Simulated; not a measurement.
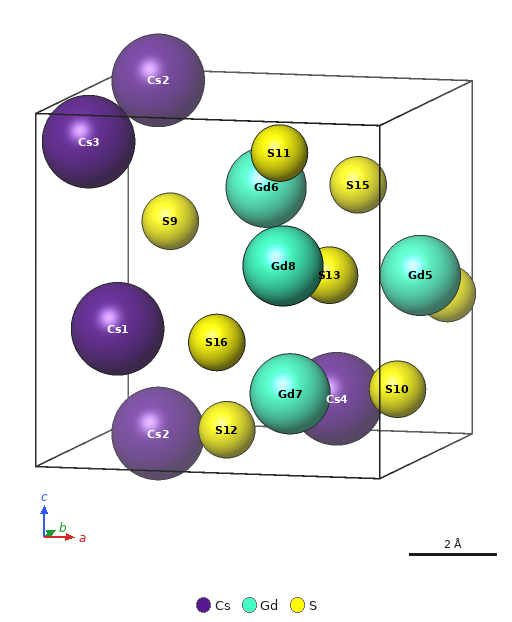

Fig. 1: The structure (spheres-only view of the cell of the calculation, seen slightly off an axis; atoms are numbered from 1 in the order of the input). An atom can appear more than once, as a periodic image.

# Run report: CsGdS2, single-point calculation (part 1 of 2)

The run: single-point calculation of CsGdS2 (disordered cell, 16 atoms in the cell). Method and program: DFT, PBEsol, plane waves, PAW, spin-polarised.

Figures and captions count atoms from 1; the log counts them from 0 in places.

### Input file
```yaml
crystal:
  lattice:
    - [8.2313969654, 0.0, 0.0]
    - [0.0, 8.2313969654, 0.0]
    - [0.0, 0.0, 8.2313969654]
  atoms:
    - { symbol: Cs, position: [0.1648277094, 0.27072477, 0.3614992297] }
    - { symbol: Cs, position: [0.1400849035, 0.8011199949, 0.9966828241] }
    - { symbol: Cs, position: [0.0685856234, 0.3149990127, 0.8826414164] }
    - { symbol: Cs, position: [0.648711185, 0.839839498, 0.1075508286] }
    - { symbol: Gd, position: [-0.0543982084, 0.6415066942, 0.4923065863], spin: 7.56 }
    - { symbol: Gd, position: [0.538087204, 0.4889121197, 0.7474372177], spin: 7.57 }
    - { symbol: Gd, position: [0.6490771551, 0.3358774342, 0.1856848181], spin: 7.55 }
    - { symbol: Gd, position: [0.7046040582, 0.052376147, 0.5857856367], spin: 7.54 }
    - { symbol: S, position: [0.2374569716, 0.5701547656, 0.630536779] }
    - { symbol: S, position: [0.9077957367, 0.5341745059, 0.1823403991] }
    - { symbol: S, position: [0.6557354603, 0.1958319557, 0.8854219104] }
    - { symbol: S, position: [0.4188373649, 0.5070114302, 0.0543089137] }
    - { symbol: S, position: [0.75302165, 0.3747127884, 0.520211018] }
    - { symbol: S, position: [0.9415600975, 0.947725027, 0.4019316123] }
    - { symbol: S, position: [0.7366903862, 0.7455675069, 0.7283902828] }
    - { symbol: S, position: [0.499925164, 0.0980433464, 0.3561446168] }
basis:
  ecutwfc: 420
kpoints:
  mp_grid: { grid: [2, 2, 2] }
hamiltonian:
  xc: pbesol
scf:
  occupations: { method: gaussian, width: 0.05 }
  lower_state_search: "off"
output:
  forces: true
  eigenvalues: true
  stress: true
magnetization:
  spin_polarized: true
```

Hardware: 8 threads of Arm Neoverse V1, 24 GiB of memory available, shared host.

Command:
```bash
dft run input.yaml --threads 8 --pin off --max-ram 14336MiB --backend cpu --events-out ev --progress --plain --runs-dir out
```

### The program's output
```
Engine: dft, aarch64-unknown-linux-gnu
Pseudopotentials: kind: paw
Pseudopotential: Cs, paw, valence charge 9, recommended cutoff 420 eV (normal), Cs.paw
Pseudopotential: Gd, paw, valence charge 18, recommended cutoff 420 eV (normal), Gd.paw
Pseudopotential: S, paw, valence charge 6, recommended cutoff 420 eV (normal), S.paw
Functional definition: PBEsol
  exchange = pbesol_x
  correlation = pbesol_c
Crystal: 16 atoms, lattice volume = 557.726 Å³
Basis set: ecut = 420 eV, 11019 PW (Γ), exchange–correlation on 120×120×120 points (8 copies of the dense FFT grid, shifted against one another)
Bands: 112, of which v1, the nominal top of the filled ones, is band 78 counted from 1 (77 counted from 0)
Symmetry: 1 space group operations
Space group: P1 (ITA 1), of the structure as read, at distance tolerance 8.2e-5 Å
Magnetic group: BNS 1.1 (UNI 1), of the structure as read, at distance tolerance 8.2e-5 Å
k-points: 8
Non-local potential: Cs, projectors of the file, l = 0: 3, l = 1: 2, l = 2: 2, l = 3: 2
Non-local potential: Gd, projectors of the file, l = 0: 3, l = 1: 2, l = 2: 2, l = 3: 3
Non-local potential: S, projectors of the file, l = 0: 2, l = 1: 2, l = 2: 2
PAW form: soft (Blöchl's): semilocal exchange-correlation on the pseudo side does not see the compensation charge
PAW frozen core: Cs, regenerated for the run's functional, and the local potential with it (the file was generated under x = pbe(κ = 0.804, μ = 0.2195149727645171), c = pbe(β = 0.06672455060314922))
PAW frozen core: Gd, regenerated for the run's functional, and the local potential with it (the file was generated under x = pbe(κ = 0.804, μ = 0.2195149727645171), c = pbe(β = 0.06672455060314922))
PAW frozen core: S, regenerated for the run's functional, and the local potential with it (the file was generated under x = pbe(κ = 0.804, μ = 0.2195149727645171), c = pbe(β = 0.06672455060314922))
PAW one-centre angular grid: Cs, 194 points (default); XC on 64 Gauss nodes
PAW one-centre angular grid: Gd, 590 points (default); XC on 64 Gauss nodes
PAW one-centre angular grid: S, 110 points (default); XC on 64 Gauss nodes
Initial density: superposition of atomic densities (chi_scale 0.1, normalization cell, long waves kept (reshape's long-wave potential 0.09 eV rms))
Starting moments: Σ|m| = 30.22 μB on 4 of 16 sites
Initial wavefunctions: pseudopotential atomic-orbital guess
Functional: x = pbesol(κ = 0.804, μ = 0.12345679012345678), c = pbesol(β = 0.046)
SCF iter   1: F=—  HF=-66350.236552 eV  |F-HF|=—  |Δ(HF+E_count)|=         —  Δρ=1.14e-1 (↑1.14e-1 ↓1.11e-1)  dr2=7.93e0  dr2_m=6.38e1  M=28.000 μB ∫|m|=28.372 μB  β_m=1.00  ethr=3.10e-3  ⟨swp⟩=8.8  Hψ=7768  notcnv=0  defer=2
preconditioner: auto → Resta (q_TF=auto, 2.206 Å⁻¹)  ε∞=6.7  [insulator: Δε(μ)=0.515 eV  Ē_g=7.094 eV  σ=0.050 eV  W_gap=1.00  n_scr=92 (ndim 8)  ℏωp=16.9 eV  f_vac=0.048  D(μ)=0.00/eV (n_scr^D=0)  ε∞_Penn≈6.7]
spin=Collinear: Resta preconditioning applied to the charge; magnetization (m = ρ↑ − ρ↓) channel mixes plain (no charge-response kernel on spin).
SCF iter   2: F=—  HF=-66341.350027 eV  |F-HF|=—  |Δ(HF+E_count)|=    8.89e0  Δρ=2.46e-2 (↑1.30e-2 ↓2.46e-2)  dr2=3.40e0  dr2_m=1.38e0  M=28.000 μB ∫|m|=28.330 μB  β_m=1.00  ethr=3.10e-3  ⟨swp⟩=3.0  Hψ=3919  notcnv=0  defer=234
SCF iter   3: F=—  HF=-66348.957001 eV  |F-HF|=—  |Δ(HF+E_count)|=    7.61e0  Δρ=7.02e-3 (↑7.02e-3 ↓6.72e-3)  dr2=1.92e0  dr2_m=4.83e-3  M=28.000 μB ∫|m|=28.154 μB  β_m=0.30  ethr=2.18e-3  ⟨swp⟩=2.0  Hψ=2794  notcnv=0  defer=234
SCF iter   4: F=—  HF=-66355.316339 eV  |F-HF|=—  |Δ(HF+E_count)|=    6.36e0  Δρ=3.75e-3 (↑3.75e-3 ↓3.59e-3)  dr2=2.55e-1  dr2_m=4.56e-2  M=28.000 μB ∫|m|=28.201 μB  β_m=1.00  ethr=1.23e-3  ⟨swp⟩=3.5  Hψ=3458  notcnv=0  defer=234
SCF iter   5: F=—  HF=-66357.847937 eV  |F-HF|=—  |Δ(HF+E_count)|=    2.53e0  Δρ=2.14e-3 (↑1.63e-3 ↓2.14e-3)  dr2=1.31e-1  dr2_m=3.73e-3  M=28.000 μB ∫|m|=28.253 μB  β_m=1.00  ethr=1.64e-4  ⟨swp⟩=2.9  Hψ=3623  notcnv=0  defer=241
SCF iter   6: F=—  HF=-66359.243254 eV  |F-HF|=—  |Δ(HF+E_count)|=    1.40e0  Δρ=9.81e-4 (↑9.81e-4 ↓7.08e-4)  dr2=1.91e-2  dr2_m=9.04e-4  M=28.000 μB ∫|m|=28.262 μB  β_m=0.30  ethr=8.42e-5  ⟨swp⟩=3.1  Hψ=3397  notcnv=0  defer=241
Mixer restart at iter 6: flushing history
spin-set hold released at iteration 6 (site moments contracting): the magnetisation degrees of freedom join the quasi-Newton model from the next iteration; the mixer history was flushed
SCF iter   7: F=—  HF=-66359.964790 eV  |F-HF|=—  |Δ(HF+E_count)|=   7.22e-1  Δρ=7.67e-4 (↑6.21e-4 ↓7.67e-4)  dr2=1.19e-2  dr2_m=9.30e-4  M=28.000 μB ∫|m|=28.255 μB  β_m=0.65  ethr=1.23e-5  ⟨swp⟩=2.1  Hψ=3136  notcnv=0  defer=240
SCF iter   8: F=—  HF=-66360.722934 eV  |F-HF|=—  |Δ(HF+E_count)|=   7.58e-1  Δρ=1.61e-3 (↑1.45e-3 ↓1.61e-3)  dr2=5.76e-2  dr2_m=5.31e-4  M=28.000 μB ∫|m|=28.318 μB  β_m=0.51  ethr=7.60e-6  ⟨swp⟩=2.6  Hψ=3353  notcnv=0  defer=240
SCF iter   9: F=—  HF=-66360.701083 eV  |F-HF|=—  |Δ(HF+E_count)|=   2.19e-2  Δρ=2.51e-4 (↑2.51e-4 ↓2.33e-4)  dr2=2.31e-3  dr2_m=1.36e-4  M=28.000 μB ∫|m|=28.280 μB  β_m=0.76  ethr=7.60e-6  ⟨swp⟩=2.5  Hψ=3465  notcnv=0  defer=240
SCF iter  10: F=—  HF=-66360.702974 eV  |F-HF|=—  |Δ(HF+E_count)|=   1.89e-3  Δρ=1.20e-4 (↑1.20e-4 ↓1.07e-4)  dr2=9.63e-4  dr2_m=1.61e-5  M=28.000 μB ∫|m|=28.283 μB  β_m=0.88  ethr=1.48e-6  ⟨swp⟩=2.0  Hψ=2190  notcnv=0  defer=241
SCF iter  11: F=—  HF=-66360.704371 eV  |F-HF|=—  |Δ(HF+E_count)|=   1.40e-3  Δρ=5.58e-5 (↑5.30e-5 ↓5.58e-5)  dr2=3.19e-4  dr2_m=1.47e-7  M=28.000 μB ∫|m|=28.284 μB  β_m=0.94  ethr=6.17e-7  ⟨swp⟩=2.0  Hψ=2348  notcnv=0  defer=241
SCF iter  12: F=—  HF=-66360.705012 eV  |F-HF|=—  |Δ(HF+E_count)|=   6.41e-4  Δρ=9.78e-5 (↑6.69e-5 ↓9.78e-5)  dr2=2.10e-4  dr2_m=1.79e-6  M=28.000 μB ∫|m|=28.285 μB  β_m=0.72  ethr=2.05e-7  ⟨swp⟩=2.0  Hψ=2977  notcnv=0  defer=241
SCF iter  13: F=—  HF=-66360.705003 eV  |F-HF|=—  |Δ(HF+E_count)|=   8.39e-6  Δρ=2.44e-5 (↑2.07e-5 ↓2.44e-5)  dr2=1.71e-5  dr2_m=4.90e-7  M=28.000 μB ∫|m|=28.285 μB  β_m=0.69  ethr=1.34e-7  ⟨swp⟩=2.0  Hψ=2929  notcnv=0  defer=241
SCF iter  14: F=—  HF=-66360.704806 eV  |F-HF|=—  |Δ(HF+E_count)|=   1.98e-4  Δρ=9.15e-6 (↑6.17e-6 ↓9.15e-6)  dr2=1.68e-6  dr2_m=1.51e-7  M=28.000 μB ∫|m|=28.285 μB  β_m=0.85  ethr=1.09e-8  ⟨swp⟩=2.0  Hψ=2955  notcnv=0  defer=241
SCF iter  15: F=—  HF=-66360.704809 eV  |F-HF|=—  |Δ(HF+E_count)|=   3.38e-6  Δρ=3.65e-6 (↑2.79e-6 ↓3.65e-6)  dr2=4.25e-7  dr2_m=3.06e-9  M=28.000 μB ∫|m|=28.285 μB  β_m=0.82  ethr=1.08e-9  ⟨swp⟩=2.0  Hψ=2814  notcnv=0  defer=241
SCF iter  16: F=—  HF=-66360.704809 eV  |F-HF|=—  |Δ(HF+E_count)|=   3.77e-7  Δρ=3.27e-6 (↑2.43e-6 ↓3.27e-6)  dr2=2.72e-7  dr2_m=3.32e-9  M=28.000 μB ∫|m|=28.285 μB  β_m=0.68  ethr=2.72e-10  ⟨swp⟩=2.0  Hψ=2799  notcnv=0  defer=241
SCF iter  17: F=-66360.704810 eV  HF=-66360.704810 eV  |F-HF|=5.57e-8  |Δ(HF+E_count)|=   2.37e-8  Δρ=1.84e-6 (↑9.37e-7 ↓1.84e-6)  dr2=7.79e-8  dr2_m=1.64e-9  M=28.000 μB ∫|m|=28.285 μB  ethr=6.41e-11  ⟨swp⟩=12.8  Hψ=9824  notcnv=0
SCF 1 converged in 17 iterations: F = -66360.704810 eV  dr2 = 7.79e-8
  greatest PAW one-centre occupation: 0.999 electrons in one spin orbital (limit 2), on the Gd atom at site 7 (counted from 0), in its partial waves of l = 0
```

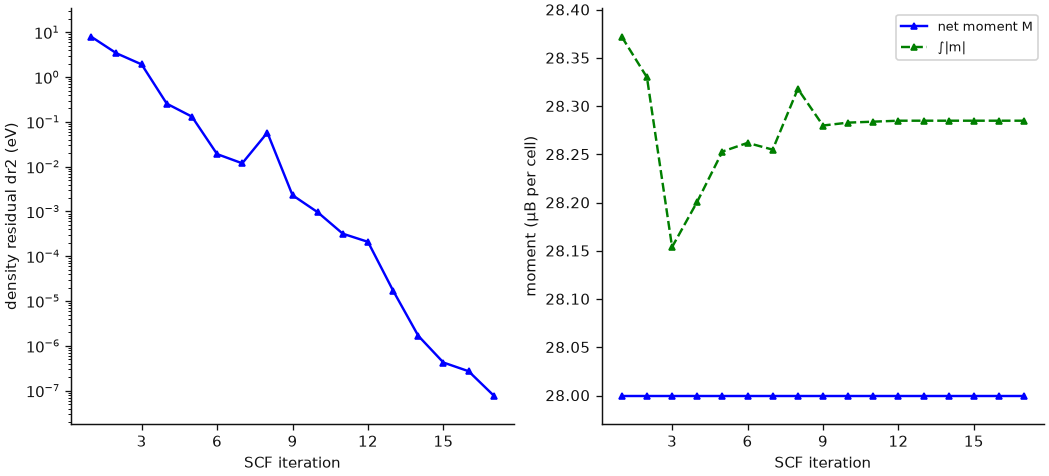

Fig. 2: Convergence of the self-consistent field: density residual dr2 and magnetic moment against the SCF iteration. The residual comes down, with one marked jump up, by a factor of about 5, at step 8. The net moment stays at 28.0 μB per cell.

```
SCF converged after 17 iterations
Magnetization: 28.0000 μB (92.0000 up, 64.0000 down)
Absolute magnetization: 28.2845 μB (∫|ρ↑−ρ↓|, with the PAW one-centre terms)
Spin contamination: 0.0460 ħ² per cell (⟨S²⟩ above its minimum at these occupations)
Per-site moments (μB) at R_I (Å): [(0.001989110272684493, 1.2801249738012563), (-9.132671187671827e-5, 1.3568508954487102), (0.0014987392652221522, 1.3461529241850878), (0.0017723828221020488, 1.3177036253455283), (6.873257339721336, 1.0841736904598223), (6.884885213389281, 1.1037984677036135), (6.868388853360696, 1.0713541037741314), (6.855653200273068, 1.0559468021410106), (-0.020060065043539934, 1.122956016414053), (-0.007407245383448898, 1.1068765807840957), (-0.014519481475206491, 1.1251957950451101), (-0.016064039476430255, 1.0713541037741314), (-0.003041116191796197, 1.121243381817264), (-0.013408841569147215, 1.078569371471506), (-0.01726131746122327, 1.1037984677036135), (-0.010113617045701346, 1.0559468021410106)]
Free energy (F): -66360.704810 eV
Harris-Foulkes:  -66360.704810 eV  (|F-HF|=5.57e-8)
Internal energy: -66360.704810 eV  (E = F + TS)
E sigma→0 (E₀):  -66360.704810 eV
Fermi energy:    5.739405 eV
```

The run behind this (16 atoms in its input) took 16 s of wall time on 8 threads of Arm Neoverse V1. The machine was shared, so the time is rough. The program was a development build.
